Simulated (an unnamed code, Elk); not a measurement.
# Bonding as seen by X-rays: InNi3P

The structure of InNi3P used here is made up (a known structure type with other elements) and was relaxed beforehand with PBE. The aim is the Fourier transform of its all-electron density, F(hkl), set beside the sum over free spherical atoms that refinements use.

Program: Elk 11.2.3 (patched build). Level of theory: DFT, PBE, all-electron APW+lo, Dirac cores, scalar-relativistic bands, static density, no spin. Results are calculated unless marked as measured.

The structure was built from a prototype and need not be the compound's stable phase.

**1. The structure**

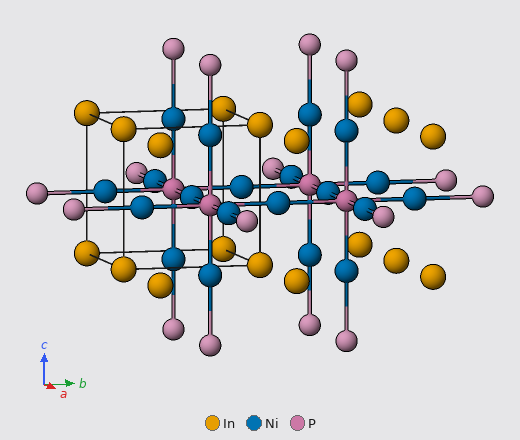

The cell as given, slightly off an axis (indium orange, nickel blue, phosphorus pink). 2×2×1 cells are drawn. Some periodic images of atoms are drawn too.

**2. Ground state and structure factors**

An all-electron density is needed, since X-rays see the cores too. Task 0 finds the density and task 195 Fourier-transforms it; tshift is off so that phases refer to the origin typed.

elk.in reads:

```
tasks
  0
  195

xctype
  20

spinpol
  .false.

rgkmax
  7.0

gmaxvr
  14.0

lmaxo
  7

lmaxapw
  8

swidth
  0.002

tshift
  .false.

ramdisk
  .false.

hmaxvr
  5.5

maxscl
  120

epspot
  1e-06

sppath
  './'

avec
  7.95423687187 -0.00000000000 0.00000000000
  -0.00000000000 7.95423687187 -0.00000000000
  0.00000000000 -0.00000000000 7.95423687187

atoms
  3
  'In.in'
  1
  -0.0000000000 -0.0000000000 0.0000000000   0.000000 0.000000 0.000000
  'Ni.in'
  3
  0.0000000000 0.5000000000 0.5000000000   0.000000 0.000000 0.000000
  0.5000000000 -0.0000000000 0.5000000000   0.000000 0.000000 0.000000
  0.5000000000 0.5000000000 0.0000000000   0.000000 0.000000 0.000000
  'P.in'
  1
  0.5000000000 0.5000000000 0.5000000000   0.000000 0.000000 0.000000

ngridk
  5 5 5
```

On the command line:

```console
$ OMP_NUM_THREADS=4 elk
```

Numbers of over 12 decimals in the logs are rounded to 6 here.

Output:

```text
┌─────────────────────────┐
│ Elk code version 11.2.3 │
└─────────────────────────┘

All units are atomic (Hartree, Bohr, etc.)

┌─────────────────────────────────────────────────┐
│ Ground-state run starting from atomic densities │
└─────────────────────────────────────────────────┘

Lattice vectors :
   7.954236872      -0.000000000       0.000000000
  -0.000000000       7.954236872      -0.000000000
   0.000000000      -0.000000000       7.954236872

Reciprocal lattice vectors :
  0.7899167963       0.000000000       0.000000000
   0.000000000      0.7899167963       0.000000000
   0.000000000       0.000000000      0.7899167963

Unit cell volume      :    503.2636459
Brillouin zone volume :   0.4928832342

Muffin-tin inner radius fraction :   0.1000000000E-01

Nuclei treated as point charges

Species : 1 (In)
 parameters loaded from : In.in
 name : indium
 nuclear charge    :   -49.00000000
 electronic charge :    49.00000000
 atomic mass :    209300.4102
 muffin-tin radius :    2.600000000
 number of radial points in muffin-tin :   1193
 inner part over the whole radius :   0.9943151076E-02
 number on inner part of muffin-tin    :    850
 approximate nuclear radius :   0.8768807633E-04
 number of mesh points to nuclear radius :    427
 atomic positions (lattice), magnetic fields (Cartesian) :
  1 :   0.00000000  0.00000000  0.00000000    0.00000000  0.00000000  0.00000000

Species : 2 (Ni)
 parameters loaded from : Ni.in
 name : nickel
 nuclear charge    :   -28.00000000
 electronic charge :    28.00000000
 atomic mass :    106991.5231
 muffin-tin radius :    2.048931358
 number of radial points in muffin-tin :    993
 inner part over the whole radius :   0.9940922928E-02
 number on inner part of muffin-tin    :    698
 approximate nuclear radius :   0.7325707712E-04
 number of mesh points to nuclear radius :    338
 atomic positions (lattice), magnetic fields (Cartesian) :
  1 :   0.00000000  0.50000000  0.50000000    0.00000000  0.00000000  0.00000000
  2 :   0.50000000  0.00000000  0.50000000    0.00000000  0.00000000  0.00000000
  3 :   0.50000000  0.50000000  0.00000000    0.00000000  0.00000000  0.00000000

Species : 3 (P)
 parameters loaded from : P.in
 name : phosphorus
 nuclear charge    :   -15.00000000
 electronic charge :    15.00000000
 atomic mass :    56461.71230
 muffin-tin radius :    1.878187078
 number of radial points in muffin-tin :    793
 inner part over the whole radius :   0.9892933187E-02
 number on inner part of muffin-tin    :    551
 approximate nuclear radius :   0.6081821256E-04
 number of mesh points to nuclear radius :    251
 atomic positions (lattice), magnetic fields (Cartesian) :
  1 :   0.50000000  0.50000000  0.50000000    0.00000000  0.00000000  0.00000000

Total number of atoms per unit cell :    5
Total muffin-tin volume :    209.4665074
 ratio of muffin-tin to unit cell volume :   0.4162162500

Spin treatment :
 spin-unpolarised

Number of Bravais lattice symmetries :   48
Number of crystal symmetries         :   48
Crystal has inversion symmetry
Real symmetric eigensolver will be used

k-point grid :      5     5     5
k-point offset :    0.000000000       0.000000000       0.000000000
k-point set is reduced with full crystal symmetry group
Total number of k-points :       10

Muffin-tin radius times maximum |G+k| :    7.000000000
 using average radius
Maximum |G+k| for APW functions       :    3.294123491
Maximum (1/2)|G+k|²                   :    5.425624786
Maximum |G| for potential and density :    14.00000000
Constant for pseudocharge density :    9
 order of it for each species :   16  16  16
 order of it for pair densities of each species (exact exchange by exxq0 0: 17) :   15   9   6
Radial integration step length :    1

G-vector grid sizes :     36    36    36
Number of G-vectors :    23439

Maximum angular momentum used for
 APW functions            :    8
 outer part of muffin-tin :    7
 inner part of muffin-tin :    2

Total nuclear charge    :   -148.0000000
[...]
Density of states at Fermi energy :    41.73679006
 (states/Hartree/unit cell)

Estimated indirect band gap :   0.5639133882E-02
 from k-point 6 to k-point 6
Estimated direct band gap   :   0.5639133882E-02
 at k-point 6

Charges :
 core                        :    76.00000000
 valence                     :    72.00000000
 interstitial                :    7.748033354
 muffin-tins (core leakage)
  species : 1 (In)
   atom 1                    :    46.62334468     (  0.1339834935E-03)
  species : 2 (Ni)
[...]
species : 3 (P)
[...]
total in muffin-tins        :    140.2519666
 total calculated charge     :    147.9922902
 total charge                :    148.0000000
 error                       :   0.7709834557E-02

RMS change in Kohn-Sham potential (target) :   0.4643744103     (  0.1000000000E-05)
Absolute change in total energy (target)   :   0.7273699913E-01 (  0.1000000000E-03)

[... loops 3 to 17 left out ...]

┌──────────────────┐
│ Loop number : 18 │
└──────────────────┘

Energies :
 Fermi                       :     0.287174
 sum of occupied eigenvalues :     -6347.8606015169
 electron kinetic            :      11159.376657854
 core electron kinetic       :      10464.553369670
 Coulomb                     :     -21572.981823847
 Coulomb potential           :     -17020.290435371
 nuclear-nuclear             :     -1450.8092374683
 electron-nuclear            :     -23263.786143642
 Hartree                     :      3141.6135572640
 Madelung                    :     -13062.836606161
 xc potential                :     -486.94682399977
 exchange                    :     -366.95040031645
 correlation                 :     -7.268698
 electron entropic           :    -0.45100650985776E-03
 total energy                :     -10787.824715054

Density of states at Fermi energy :    24.91159378
 (states/Hartree/unit cell)

Estimated indirect band gap :   0.1224398013E-01
 from k-point 5 to k-point 9
Estimated direct band gap   :   0.1661866374E-01
 at k-point 5

Charges :
 core                        :    76.00000000
 valence                     :    72.00000000
 interstitial                :    8.582313116
 muffin-tins (core leakage)
  species : 1 (In)
[...]
species : 2 (Ni)
[...]
species : 3 (P)
[...]
total in muffin-tins        :    139.4176869
 total calculated charge     :    147.9922782
 total charge                :    148.0000000
 error                       :   0.7721843337E-02

RMS change in Kohn-Sham potential (target) :   0.4687136012E-07 (  0.1000000000E-05)
Absolute change in total energy (target)   :   0.3058563016E-04 (  0.1000000000E-03)

Convergence targets achieved

┌──────────────────┐
│ Loop number : 19 │
└──────────────────┘

Energies :
 Fermi                       :     0.287174
 sum of occupied eigenvalues :     -6347.8605982899
 electron kinetic            :      11159.376661490
 core electron kinetic       :      10464.553371570
 Coulomb                     :     -21572.981824462
 Coulomb potential           :     -17020.290435310
 nuclear-nuclear             :     -1450.8092374683
 electron-nuclear            :     -23263.786144736
 Hartree                     :      3141.6135577424
 Madelung                    :     -13062.836606807
 xc potential                :     -486.94682446984
 exchange                    :     -366.95040034495
 correlation                 :     -7.268698
 electron entropic           :    -0.45100671052542E-03
 total energy                :     -10787.824712057

Density of states at Fermi energy :    24.91160517
 (states/Hartree/unit cell)

Estimated indirect band gap :   0.1224397862E-01
 from k-point 5 to k-point 9
Estimated direct band gap   :   0.1661865653E-01
 at k-point 5

Charges :
 core                        :    76.00000000
 valence                     :    72.00000000
 interstitial                :    8.582313015
 muffin-tins (core leakage)
  species : 1 (In)
[...]
species : 2 (Ni)
[...]
atom 2                    :    26.52591049     (  0.1802361756E-02)
   atom 3                    :    26.52591049     (  0.1802361756E-02)
  species : 3 (P)
   atom 1                    :    12.62168914     (  0.2109103074E-02)
 total in muffin-tins        :    139.4176870
 total calculated charge     :    147.9922782
 total charge                :    148.0000000
 error                       :   0.7721843441E-02

┌──────────────────────────────┐
│ Self-consistent loop stopped │
└──────────────────────────────┘

Warning : core states of species 1 leak from the muffin-tin :   0.1266287331E-03

Warning : core states of species 2 leak from the muffin-tin :   0.1802361756E-02

Warning : core states of species 3 leak from the muffin-tin :   0.2109103074E-02

Wrote STATE.OUT
```

Run time: 20 s. Hardware: 4 threads of Arm Neoverse V2, shared host; peak memory 0.2 GiB; 47 s of CPU time.

SFACRHO.OUT:

```text

h k l indices transformed by vhmat matrix:
   1.000000000       0.000000000       0.000000000    
   0.000000000       1.000000000       0.000000000    
   0.000000000       0.000000000       1.000000000    

      h      k      l  multipl.   |H|            Re(F)            Im(F)           |F|

      0      0      0      1   0.0000000       148.00000      0.11472581E-16   148.00000    
     -1      0      0      6  0.78991680       6.3239484     -0.69972975E-14   6.3239484    
      1     -1      0     12   1.1171110       29.229351      0.68700652E-14   29.229351    
     -1     -1     -1      8   1.3681760       94.884288      0.12355089E-13   94.884288    
      0      0     -2      6   1.5798336       109.30053      0.12543219E-13   109.30053    
     -1     -2      0     24   1.7663077       7.0452239     -0.81331676E-14   7.0452239    
      1     -2      1     24   1.9348931       24.244759     -0.73674448E-14   24.244759    
      0      2     -2     12   2.2342221       92.751683     -0.11334457E-13   92.751683    
      0     -3      0      6   2.3697504       6.5620006     -0.15416016E-13   6.5620006    
     -1      2     -2     24   2.3697504       6.4984735     -0.89543699E-14   6.4984735    
      3      1      0     24   2.4979362       21.795757     -0.38797808E-14   21.795757    
      1     -3      1     24   2.6198576       69.103136      0.28516727E-14   69.103136    
     -2      2      2      8   2.7363521       81.837357     -0.93107471E-14   81.837357    
     -3      2      0     24   2.8480855       6.1718944     -0.19801283E-14   6.1718944    
     -3      1      2     48   2.9555980       20.251879     -0.15313090E-13   20.251879    
      0     -4      0      6   3.1596672       73.837134      0.16639817E-13   73.837134    
      2     -2     -3     24   3.2569104       5.9171616     -0.51101062E-15   5.9171616    
      4     -1      0     24   3.2569104       5.7758328     -0.73498333E-15   5.7758328
```

Elk indexes on the primitive cell of elk.in and gives |H| = 4π sin θ/λ in inverse bohr. Below, one row stands for each form hkl of the conventional cell (m members, Friedel mates merged), F is for one primitive cell and the density is static (no thermal factor). Free-atom factors are Waasmaier and Kirfel's, and R is Σm||F|−|F'||/Σm|F|.

```
hkl   m  sin θ/λ (Å⁻¹)  abs F, DFT  neutral atoms   diff.
100   6          0.119       6.324          6.761  -0.437
110  12          0.168      29.229         29.353  -0.124
111   8          0.206      94.884         94.947  -0.062
200   6          0.238     109.300        109.515  -0.215
210  24          0.266       7.045          6.960  +0.085
211  24          0.291      24.245         24.249  -0.004
220  12          0.336      92.752         92.969  -0.217
300   6          0.356       6.562          6.395  +0.167
221  24          0.356       6.498          6.395  +0.104
310  24          0.376      21.796         21.825  -0.029
311  24          0.394      69.103         69.147  -0.044
222   8          0.411      81.837         81.929  -0.091
320  24          0.428       6.172          5.995  +0.177
321  48          0.445      20.252         20.234  +0.018
```

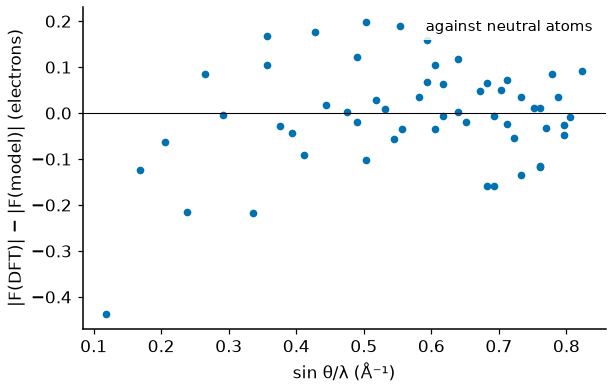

Difference between the calculated structure factors and the independent-atom ones.

**3. The highest occupied states alone**

An energy window below the Fermi level keeps the highest occupied states, to see at which angles they scatter; shallow core shells can lie inside it and anion s states outside. No new self-consistency is needed.

elk.in, as its differences from that of step 2:

```diff
@@ -1,3 +1,2 @@
 tasks
-  0
   195
@@ -40,2 +39,5 @@
 
+wsfac
+  -0.080320 0.587170
+
 sppath
```

On the command line:

```console
$ OMP_NUM_THREADS=4 elk
```

Output:

```text
┌─────────────────────────────────┐
│ Elk code version 11.2.3 started │
└─────────────────────────────────┘

Info(readinput): the functional depends on the density's gradient
 muffin-tin radial points multiplied by    2.00000
 (not where nrmtscf is given)

┌────────────────────┐
│ Current task : 195 │
└────────────────────┘
Info(checkmt): changed muffin-tin radius of species 2 (Ni) from   2.4000 to   2.0489
Info(checkmt): changed muffin-tin radius of species 3 (P) from   2.2000 to   1.8782

Info(sfacrho): density structure factors written to SFACRHO.OUT

 Energy window :  -0.8032000000E-01  0.5871700000

┌──────────────────┐
│ Elk code stopped │
└──────────────────┘
```

It took 8.1 s on 4 threads; peak memory 0.16 GiB; 10 s of CPU time.

States within 10 eV below the Fermi level hold 36.00 electrons; any levels below the window count with the cores. Their amplitudes can exceed the total, where window and core parts have opposite phase:

```
hkl  sin θ/λ (Å⁻¹)  abs F, window  abs F, all
100          0.119          8.755       6.324
110          0.168          5.272      29.229
111          0.206         16.485      94.884
200          0.238         15.179     109.300
210          0.266          4.625       7.045
211          0.291          4.088      24.245
220          0.336         10.023      92.752
300          0.356          2.894       6.562
221          0.356          3.033       6.498
310          0.376          2.997      21.796
```

**4. Another functional**

The difference from free atoms is small, so it is set against the change that PBEsol makes.

elk.in, as its differences from that of step 3:

```diff
@@ -1,2 +1,3 @@
 tasks
+  0
   195
@@ -4,3 +5,3 @@
 xctype
-  20
+  22
 
@@ -39,5 +40,2 @@
 
-wsfac
-  -0.080320 0.587170
-
 sppath
```

On the command line:

```console
$ OMP_NUM_THREADS=4 elk
```

Output:

```text
┌─────────────────────────┐
│ Elk code version 11.2.3 │
└─────────────────────────┘

All units are atomic (Hartree, Bohr, etc.)

┌─────────────────────────────────────────────────┐
│ Ground-state run starting from atomic densities │
└─────────────────────────────────────────────────┘

Lattice vectors :
   7.954236872      -0.000000000       0.000000000
  -0.000000000       7.954236872      -0.000000000
   0.000000000      -0.000000000       7.954236872

Reciprocal lattice vectors :
  0.7899167963       0.000000000       0.000000000
[...]
species : 3 (P)
   atom 1                    :    12.61460529     (  0.2131071347E-02)
 total in muffin-tins        :    139.4063736
 total calculated charge     :    147.9921497
 total charge                :    148.0000000
 error                       :   0.7850285663E-02

┌──────────────────────────────┐
│ Self-consistent loop stopped │
└──────────────────────────────┘

Warning : core states of species 1 leak from the muffin-tin :   0.1282680045E-03

Warning : core states of species 2 leak from the muffin-tin :   0.1834493630E-02

Warning : core states of species 3 leak from the muffin-tin :   0.2131071347E-02

Wrote STATE.OUT
[key lines of the parts left out:]
total energy                :     -10780.756212956
```

It took 19 s on 4 threads; peak memory 0.2 GiB.

Against the first run R = 0.03 %; the largest change is -0.034 at 200.

**5. A coarser k-mesh**

About half the k-points along each axis test the sampling.

elk.in, as its differences from that of step 4:

```diff
@@ -5,3 +5,3 @@
 xctype
-  22
+  20
 
@@ -63,2 +63,2 @@
 ngridk
-  5 5 5
+  2 2 2
```

On the command line:

```console
$ OMP_NUM_THREADS=4 elk
```

Output:

```text
┌─────────────────────────┐
│ Elk code version 11.2.3 │
└─────────────────────────┘

All units are atomic (Hartree, Bohr, etc.)

┌─────────────────────────────────────────────────┐
│ Ground-state run starting from atomic densities │
└─────────────────────────────────────────────────┘

Lattice vectors :
   7.954236872      -0.000000000       0.000000000
  -0.000000000       7.954236872      -0.000000000
   0.000000000      -0.000000000       7.954236872

Reciprocal lattice vectors :
  0.7899167963       0.000000000       0.000000000
[...]
species : 3 (P)
   atom 1                    :    12.63230227     (  0.2112790436E-02)
 total in muffin-tins        :    139.3972266
 total calculated charge     :    147.9925181
 total charge                :    148.0000000
 error                       :   0.7481890808E-02

┌──────────────────────────────┐
│ Self-consistent loop stopped │
└──────────────────────────────┘

Warning : core states of species 1 leak from the muffin-tin :   0.1265572832E-03

Warning : core states of species 2 leak from the muffin-tin :   0.1798378928E-02

Warning : core states of species 3 leak from the muffin-tin :   0.2112790436E-02

Wrote STATE.OUT
[key lines of the parts left out:]
total energy                :     -10787.830765679
```

Elapsed: 15 s, on 4 threads; peak memory 0.21 GiB.

Against the first run R = 0.05 %; the largest change is +0.048 at 500.

**6. Settings against the effect**

```
          run  R against the first run (%)  R against neutral atoms, low angle (%)  wall time
PBE, rgkmax 7                         0.00                                    0.31       20 s
       PBEsol                         0.03                                    0.34       19 s
 k-mesh 2×2×2                         0.05                                    0.32       15 s
```

**7. Summary of results**

```
R against neutral atoms, sin θ/λ < 0.3 Å⁻¹ : 0.31 %
R against neutral atoms, 0.3 to 0.82 Å⁻¹   : 0.28 %
```

Independent neutral atoms miss the calculated amplitudes by R = 0.31 % below 0.3 Å⁻¹ and 0.28 % from there to 0.82 Å⁻¹; by shells, 6.92 % below 0.15 Å⁻¹ (1 form), 0.22 % 0.15 to 0.3 (5 forms), 0.26 % 0.3 to 0.45 (8 forms), 0.28 % above 0.45 (41 forms). Bonding, aspherical density and the tables' own atoms all enter these figures, and the runs don't part them. The largest change of an amplitude is -0.44 electrons, at 100. The window's part falls from 36.0 electrons at the origin to at most 5.49 between 0.45 and 0.82 Å⁻¹, where compact states inside the window still scatter. Below 0.3 Å⁻¹ the changes that finished (PBEsol and k-mesh 2×2×2) move F by R = 0.03 % at most, against the 0.31 % that separates it from free atoms. The basis has no finished test. These runs have no spin, though d or f shells may be open. Part of the difference isn't bonding: the tables are fits to free atoms and ions calculated by other methods than this functional. Thermal motion, anomalous dispersion and extinction are left out.

[Logs are printed without paths, hosts, clocks, repeated set-up lines and the standing remarks that a program may print on its own settings, such as how far it seeks lower states.]

[Hosts, paths, dates, database ids (printed as entryN), source tags and the programs' standing remarks are cut or masked in the printed files.]
